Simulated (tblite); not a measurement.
**Molecular dynamics, with input and output: C₄H₅F₄N (part 1 of 3)**

System: C₄H₅F₄N.
Method: GFN2-xTB Langevin dynamics, gas phase (tblite 0.8.0).

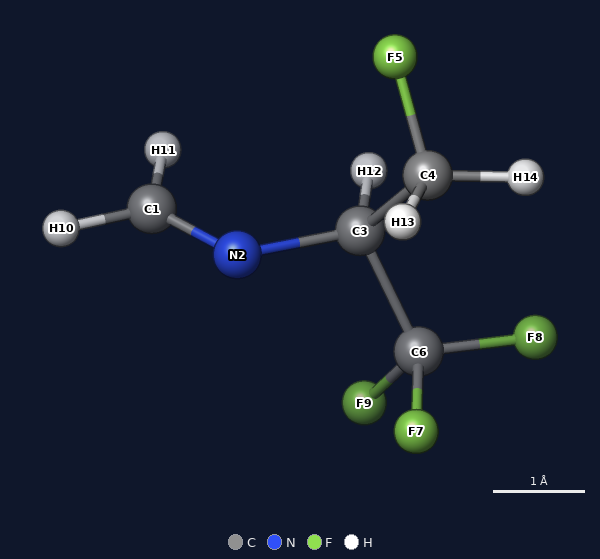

**Figure 1.** The input geometry (ball-and-stick view, seen at a tilt; atoms are numbered from 1 in the order of the input).

## Results in brief

| quantity | value |
| --- | --- |
| outcome | finished |
| mean temperature over the second half | 550 K |
| trajectory | 41 frames kept, 1000 fs |
| hardware | 1 CPU thread, shared host |
| wall time | 29 s |
| peak memory | 0.18 GiB |

## Input
```
{"job": {"kind": "md", "xc": "GFN2-xTB", "basis": "xTB", "temperature": 600, "steps": 2000, "every": 50}, "charge": 0, "multiplicity": 1}
C     -1.925535    -1.072207    -0.086019
N     -0.807494    -0.815862     0.412138
C      0.032731     0.193134    -0.166688
C      0.354072     1.254979     0.892644
F     -0.732227     2.065445     1.062283
C      1.329939    -0.483044    -0.613609
F      1.973424    -1.086094     0.386296
F      2.188240     0.403727    -1.143747
F      1.106586    -1.404536    -1.556675
H     -2.527210    -1.830241     0.390586
H     -2.336493    -0.576375    -0.970032
H     -0.406263     0.680152    -1.057752
H      0.564922     0.777807     1.853764
H      1.184631     1.892644     0.574647
```

The first line tells a small driver script what to run in tblite; the rest is the geometry in Å.

Launch command:
```bash
OMP_NUM_THREADS=1 python <driver script> task.json out
```

## What the program printed
```
t/fs     T/K      E/eV
    0.0   464.8   -896.40854
   25.0   313.7   -895.90416
   50.0   284.5   -895.55506
   75.0   469.3   -895.84560
  100.0   374.8   -895.50164
  125.0   522.8   -895.64111
  150.0   396.4   -895.55541
  175.0   437.0   -895.62510
  200.0   558.3   -895.79346
  225.0   682.3   -895.48535
  250.0   614.3   -895.22331
  275.0   597.6   -895.11019
  300.0   663.4   -895.55300
  325.0   671.7   -895.81476
  350.0   546.8   -895.37888
  375.0   651.1   -895.56890
  400.0   496.8   -895.69151
  425.0   541.0   -895.42663
  450.0   690.4   -895.59477
  475.0   651.7   -895.07616
  500.0   810.3   -895.28526
  525.0   699.2   -895.40306
  550.0   505.8   -895.37669
  575.0   375.1   -894.96644
  600.0   623.2   -895.71601
  625.0   371.5   -895.45767
  650.0   481.9   -895.62289
  675.0   510.7   -895.50519
  700.0   723.6   -895.52296
  725.0   501.4   -894.94872
  750.0   680.4   -895.25144
  775.0   585.7   -895.36952
  800.0   795.7   -895.58101
  825.0   615.9   -895.60257
  850.0   321.2   -895.42393
  875.0   424.7   -895.61562
  900.0   604.1   -895.73247
  925.0   341.6   -895.42729
  950.0   533.0   -895.52791
  975.0   528.2   -895.59807
 1000.0   517.2   -895.40303
```

## Trajectory as extended XYZ (Å, eV, eV/Å), 41 frames, from step=0 to step=40
```
14
Properties=species:S:1:pos:R:3:forces:R:3 step=0 time_fs=0.0 energy=-896.40854 temperature=464.8
C    -1.9255   -1.0722   -0.0860   -0.0061   0.0004  -0.0029
N    -0.8075   -0.8159    0.4121    0.0034  -0.0009   0.0044
C     0.0327    0.1931   -0.1667   -0.0018  -0.0024  -0.0022
C     0.3541    1.2550    0.8926    0.0009  -0.0036   0.0004
F    -0.7322    2.0654    1.0623   -0.0047  -0.0034  -0.0034
C     1.3299   -0.4830   -0.6136    0.0036   0.0036   0.0016
F     1.9734   -1.0861    0.3863    0.0062   0.0015   0.0034
F     2.1882    0.4037   -1.1437   -0.0015   0.0024  -0.0074
F     1.1066   -1.4045   -1.5567   -0.0039  -0.0019   0.0090
H    -2.5272   -1.8302    0.3906    0.0044   0.0028  -0.0039
H    -2.3365   -0.5764   -0.9700   -0.0047   0.0013  -0.0016
H    -0.4063    0.6802   -1.0578   -0.0041   0.0042  -0.0016
H     0.5649    0.7778    1.8538    0.0018  -0.0018   0.0048
H     1.1846    1.8926    0.5746    0.0065  -0.0020  -0.0004
14
Properties=species:S:1:pos:R:3:forces:R:3 step=1 time_fs=25.0 energy=-895.90416 temperature=313.7
C    -1.9608   -1.1043    0.0074   -2.6031   0.2988  -1.7103
N    -0.8655   -0.7403    0.4034    1.5137  -0.1828   1.6903
C    -0.0021    0.2048   -0.1461    0.3582   1.5033  -1.6259
C     0.3837    1.3096    0.9389   -1.8195   0.1427  -1.1705
F    -0.8121    2.0529    1.0716    1.1794  -0.3375  -0.0252
C     1.2425   -0.4981   -0.6435    1.6235  -0.4790   0.3458
F     1.8614   -1.1668    0.3798   -0.3855   0.2125  -0.9234
F     2.1396    0.4266   -1.0571   -0.1102  -0.2232   0.0432
F     1.1320   -1.3564   -1.6978   -0.3516   0.6457   1.1465
H    -2.5065   -1.8344    0.5843    0.0756  -0.1230  -0.0094
H    -2.5371   -0.6816   -0.8989    0.8248  -0.4168   0.8769
H    -0.3801    0.6887   -1.1283    0.0407   0.0015   1.1165
H     0.5514    0.8556    1.8844    0.0592  -0.6624   0.8533
H     1.2029    2.0229    0.7526   -0.4051  -0.3797  -0.6078
14
Properties=species:S:1:pos:R:3:forces:R:3 step=2 time_fs=50.0 energy=-895.55506 temperature=284.5
C    -2.0853   -1.0534    0.0263    1.4077  -0.1424  -0.3103
N    -0.9520   -0.7069    0.5241   -3.5983  -2.1651  -0.3214
C    -0.1876    0.1713   -0.1787    1.6762   1.9683  -2.6800
C     0.2796    1.1842    0.8278   -1.3042   0.7278   0.9225
F    -0.7928    2.0189    1.0376    0.4392   0.4851   0.3562
C     1.1406   -0.3792   -0.6034    2.0609  -2.5369  -0.5024
F     1.7678   -1.1664    0.3560   -0.6811   1.0327  -0.5879
F     2.1325    0.4882   -1.0026   -1.4715  -0.7092   0.2726
F     0.9454   -1.2589   -1.6123    0.3358   0.4027  -0.1286
H    -2.7417   -1.7577    0.5490    0.4519   0.5455  -0.1463
H    -2.3510   -0.7771   -1.0459    0.0241  -0.1010   1.2443
H    -0.6520    0.5606   -1.2172    0.5832  -0.2093   1.8007
H     0.4272    0.5799    1.7201   -0.0081   0.1324   0.5902
H     1.1844    1.7379    0.6511    0.0840   0.5694  -0.5096
14
Properties=species:S:1:pos:R:3:forces:R:3 step=3 time_fs=75.0 energy=-895.84560 temperature=469.3
C    -2.1119   -1.0445    0.0166    0.0833  -0.4562  -0.2886
N    -0.9933   -0.7098    0.4972   -1.4744  -0.2426   0.2862
C    -0.1018    0.2290   -0.0711   -2.1280   0.5661  -3.1343
C     0.2311    1.3377    0.8914    1.4028  -1.3337   0.6866
F    -0.7885    2.1763    1.0592   -0.6186   0.5050   0.1203
C     1.0888   -0.5230   -0.5942    0.1297  -0.3683   0.7630
F     1.6997   -1.2099    0.3903   -0.2196  -0.6056  -0.4081
F     1.9838    0.3647   -0.9494    1.1855   0.5725  -1.1697
F     0.8069   -1.3295   -1.6510    0.3470   0.4669   0.9621
H    -2.7862   -1.7675    0.5672    1.1005   0.9544  -0.5865
H    -2.4575   -0.7460   -1.0121    0.1525   0.0029   0.8759
H    -0.4729    0.8031   -1.1028    0.1520  -1.1517   1.7290
H     0.4928    0.8203    1.8383   -0.2016   0.6002   0.0263
H     1.0983    1.8598    0.4936    0.0889   0.4899   0.1379
14
Properties=species:S:1:pos:R:3:forces:R:3 step=4 time_fs=100.0 energy=-895.50164 temperature=374.8
C    -2.1367   -1.1381   -0.0172   -1.4055   0.4876  -1.6496
N    -1.1236   -0.7179    0.5263    3.5377   1.3525   0.1120
C    -0.1431    0.2917   -0.0946   -1.1735   0.4173   0.4132
C     0.2257    1.3866    0.9761    2.5785  -1.0324  -1.3029
F    -0.7523    2.2716    1.1420   -0.8784   0.0911   0.5749
C     1.1142   -0.5377   -0.5370   -0.6829   0.5619   0.3167
F     1.7094   -1.2991    0.3750   -0.2508   0.1648   0.5350
F     2.1002    0.2465   -1.0198   -0.4267   0.0286  -0.0928
F     0.7359   -1.3747   -1.4927   -0.0101  -0.1628  -0.6422
H    -2.7533   -1.9488    0.3013    0.1353  -0.2816   0.9134
H    -2.5588   -0.6817   -0.9044   -0.0565   0.1674  -0.7363
H    -0.4404    0.9820   -1.0453    0.0268  -1.9124   1.5422
H     0.6382    0.9127    1.9337   -0.9109   0.8214  -1.0271
H     1.0388    1.9902    0.4246   -0.4830  -0.7034   1.0433
14
Properties=species:S:1:pos:R:3:forces:R:3 step=5 time_fs=125.0 energy=-895.64111 temperature=522.8
C    -2.0113   -1.1099   -0.0495    1.3713  -0.0476   1.2688
N    -1.0025   -0.6898    0.6165   -2.1116  -0.0097  -1.4928
C    -0.1319    0.2172   -0.0421    0.7704   1.8175  -0.1961
C     0.2418    1.3002    0.9683    1.7825   0.4652   0.4773
F    -0.7388    2.1985    1.2830   -0.1170  -0.4960  -0.3482
C     1.1328   -0.6303   -0.4632   -1.1790   1.7205  -2.3907
F     1.7011   -1.3986    0.4117    0.0411  -0.0780   0.3908
F     2.1172    0.0776   -1.1402   -0.7056  -0.2898   1.1164
F     0.5867   -1.3588   -1.4638    0.4775  -0.9386  -0.0392
H    -2.7467   -1.6228    0.5162   -0.4277  -0.6275   0.3727
H    -2.1704   -1.0994   -1.1155    0.1068   0.6119  -0.2940
H    -0.5856    0.8808   -0.9060    0.7480  -1.8439   0.6216
H     0.5229    0.7612    1.8900    0.0366   0.4993   0.0160
H     1.1010    1.9370    0.5637   -0.7935  -0.7831   0.4973
14
Properties=species:S:1:pos:R:3:forces:R:3 step=6 time_fs=150.0 energy=-895.55541 temperature=396.4
C    -1.8894   -1.2361   -0.0120    0.4100   0.3442   1.8324
N    -1.0485   -0.5574    0.6908   -2.1355  -2.7165  -0.7984
C    -0.1004    0.2038    0.0294    0.8394   2.3761  -1.2128
C     0.4465    1.2894    0.9833   -0.9099  -0.6963   1.5006
F    -0.6786    2.0370    1.3308    0.7503   0.2446  -0.4465
C     0.9987   -0.7331   -0.5014    0.5549   2.5943  -1.7708
F     1.6490   -1.3353    0.4464   -0.2362  -1.3987   0.4447
F     2.0224   -0.0157   -1.1211   -0.6270   0.0974   0.2557
F     0.5230   -1.4443   -1.5336    0.1590  -0.8331   0.8535
H    -2.4637   -1.8973    0.6449   -0.1721   0.1856  -0.5539
H    -2.1397   -1.2623   -1.1033    0.6832   0.3275   0.8866
H    -0.6511    0.7784   -0.7524    0.8351  -0.3013  -0.5484
H     0.6738    0.7693    1.9132    0.2599  -0.2266   0.3834
H     1.3023    1.9353    0.7850   -0.4110   0.0026  -0.8262
14
Properties=species:S:1:pos:R:3:forces:R:3 step=7 time_fs=175.0 energy=-895.62510 temperature=437.0
C    -1.8071   -1.3372    0.1569   -3.6925  -2.5257  -2.0342
N    -1.0395   -0.6034    0.7317    2.3385   1.0894   2.4940
C    -0.0637    0.1950    0.0359   -0.1293   1.0656   0.6058
C     0.5279    1.2573    0.9696    0.7851  -0.4142   1.5873
F    -0.4981    2.0216    1.4535    0.0441  -0.2221   0.2388
C     1.0366   -0.6639   -0.5198   -1.3315  -0.8340  -1.1247
F     1.5343   -1.4683    0.3971    1.0852   0.3097   0.4963
F     1.9519    0.0618   -1.1762    0.0448  -0.6685   0.3653
F     0.4830   -1.5745   -1.3907    0.5116   0.6712  -0.3632
H    -2.5562   -1.9784    0.7316    1.2029   0.9745  -0.5185
H    -1.9845   -1.3990   -0.9656    0.3923  -0.0146   0.8864
H    -0.6330    0.7538   -0.6526   -0.3031   0.6072  -1.9050
H     1.0324    0.6669    1.7738   -0.6375   0.5039   0.2529
H     1.2899    2.0064    0.6907   -0.3105  -0.5423  -0.9812
14
Properties=species:S:1:pos:R:3:forces:R:3 step=8 time_fs=200.0 energy=-895.79346 temperature=558.3
C    -1.7878   -1.4927    0.3482   -1.2687  -0.8755  -2.0084
N    -0.9569   -0.6608    0.7254   -0.2714  -0.9230   2.1024
C    -0.1359    0.1279   -0.0636    1.8342   1.6410   2.0324
C     0.4957    1.1817    0.9838    0.6195   1.0920  -0.8973
F    -0.4202    2.0029    1.6244    0.1118  -1.0107  -0.5128
C     1.0124   -0.7199   -0.5927   -0.5039  -1.6557  -0.6856
F     1.6851   -1.4602    0.2829   -0.2477   0.1076   0.6896
F     1.9578   -0.0777   -1.2479   -0.1285   0.4878  -0.6108
F     0.4451   -1.6844   -1.4321    0.6583   1.0025   0.2332
H    -2.3584   -2.1734    0.9904    0.5175   0.6838   0.0791
H    -2.0403   -1.6106   -0.7497    0.0882  -0.0820   0.7186
H    -0.6027    0.6347   -0.8687   -0.5026   0.5826  -1.0830
H     1.0846    0.6634    1.7532   -0.4193  -0.0857  -0.1064
H     1.1734    1.9477    0.4903   -0.4874  -0.9646   0.0489
14
Properties=species:S:1:pos:R:3:forces:R:3 step=9 time_fs=225.0 energy=-895.48535 temperature=682.3
C    -1.7445   -1.6589    0.3372    4.1962   4.6521  -0.6892
N    -0.8797   -0.7924    0.8565   -3.0176  -2.9820  -1.8261
C    -0.1770    0.0616   -0.0515    3.3772  -0.5103   2.9123
C     0.5857    1.0628    0.8871   -1.3231   2.6745  -1.6769
F    -0.4145    1.7450    1.5651    0.4222  -0.1340   0.1216
C     0.9671   -0.7598   -0.6424    1.2231  -0.8035  -1.4052
F     1.7623   -1.3979    0.2572   -1.0535   0.3189  -0.6670
F     1.8938   -0.1112   -1.4542   -1.1561   0.0033   0.9783
F     0.4198   -1.6542   -1.5031    0.4838  -0.2087   0.5084
H    -2.1581   -2.3296    0.9629   -1.3491  -1.7926   1.6647
H    -1.8665   -1.6601   -0.7554   -0.4099  -0.2726   0.4575
H    -0.6692    0.5161   -0.8426   -1.2364   0.9389  -1.3094
H     1.2563    0.6653    1.6287    0.1071  -0.4392  -0.0169
H     1.0584    1.9131    0.2388   -0.2640  -1.4448   0.9479
14
Properties=species:S:1:pos:R:3:forces:R:3 step=10 time_fs=250.0 energy=-895.22331 temperature=614.3
C    -1.6349   -1.8109    0.2840   -0.3586   0.3533   4.6009
N    -0.7972   -1.0698    0.8728   -0.0508   0.3887  -0.6097
C    -0.0794   -0.0672    0.1098   -0.3353  -0.8469  -1.5273
C     0.5917    1.0138    0.8630   -0.1455   1.9982  -0.1647
F    -0.3932    1.6118    1.5739   -0.6503   0.6654   0.7876
C     0.8998   -0.7718   -0.7554    3.3257  -0.2443   0.4115
F     1.6727   -1.3542    0.1906    1.0869  -0.7441  -0.4795
F     1.8575   -0.0544   -1.5589   -1.8504  -0.6159   1.2475
F     0.4536   -1.7183   -1.5285   -0.4279  -0.3148  -0.6111
H    -2.2546   -2.2711    1.1117    0.5914  -0.3681  -1.4227
H    -1.9452   -1.8684   -0.6949   -0.3628  -0.0401  -2.0245
H    -0.7213    0.3587   -0.6028   -1.6513   1.1946  -0.9234
H     1.3290    0.7322    1.5927    0.5772  -0.3373   0.0313
H     0.9098    1.8435    0.1450    0.2516  -1.0886   0.6841
14
Properties=species:S:1:pos:R:3:forces:R:3 step=11 time_fs=275.0 energy=-895.11019 temperature=597.6
C    -1.6146   -1.8564    0.3074   -4.1231  -3.5538  -0.1303
N    -0.7472   -1.1561    0.7363    4.3477   3.0413   0.4072
C    -0.1447   -0.0314   -0.0997   -3.2937  -1.8481   0.9363
C     0.4193    0.9203    0.8744    1.9244  -0.2969   2.0446
F    -0.3270    1.6409    1.7492   -1.4505   0.0620  -0.3153
C     0.9148   -0.8168   -0.7788    1.1758  -1.6227   1.3479
F     1.7826   -1.4232    0.1754   -1.0239   0.6709  -1.7363
F     1.5996   -0.0003   -1.4978    1.8118   0.8988  -1.2325
F     0.4873   -1.7859   -1.6137    0.0732   0.2967   0.7303
H    -1.8451   -2.8616    0.7795    0.3723   1.2826  -0.1444
H    -2.3805   -1.5499   -0.3690   -0.3746   0.0382  -1.3128
H    -0.7384    0.3407   -0.9556   -0.4633   0.1989   0.4908
H     0.9319    0.2059    1.5888    0.3439   0.7879  -0.5693
H     1.0571    1.6790    0.4535    0.6802   0.0443  -0.5162
14
Properties=species:S:1:pos:R:3:forces:R:3 step=12 time_fs=300.0 energy=-895.55300 temperature=663.4
C    -1.8957   -1.8845    0.3440    3.7085   2.8134  -1.8966
N    -0.7883   -1.2506    0.6322   -3.1180  -1.1565   0.1049
C    -0.2203   -0.1111   -0.0012    0.4984  -0.1373  -0.4830
C     0.4743    0.8266    1.0816   -1.7051  -0.9249   0.3747
F    -0.4429    1.5632    1.8478    0.2789  -0.9411  -0.6242
C     0.9602   -0.7711   -0.8531   -0.6650  -0.3359   2.2476
F     1.8757   -1.3559   -0.0595    0.2883   0.3210   0.6089
F     1.5940    0.1564   -1.5051    0.4813   0.6108  -1.2820
F     0.5880   -1.8039   -1.5958   -0.6255   0.4598  -0.9500
H    -2.0411   -2.7948    0.7851   -0.4006  -1.6638   1.5651
H    -2.4331   -1.7953   -0.6168   -0.0859   0.6870   0.4742
H    -0.8233    0.5122   -0.7552    0.3542  -0.7564   0.9108
H     1.0514    0.2090    1.7973   -0.1812   0.3705  -0.4597
H     0.9839    1.5924    0.5673    1.1715   0.6534  -0.5907
```

Hardware: one thread of AMD EPYC. The machine was shared with other jobs.
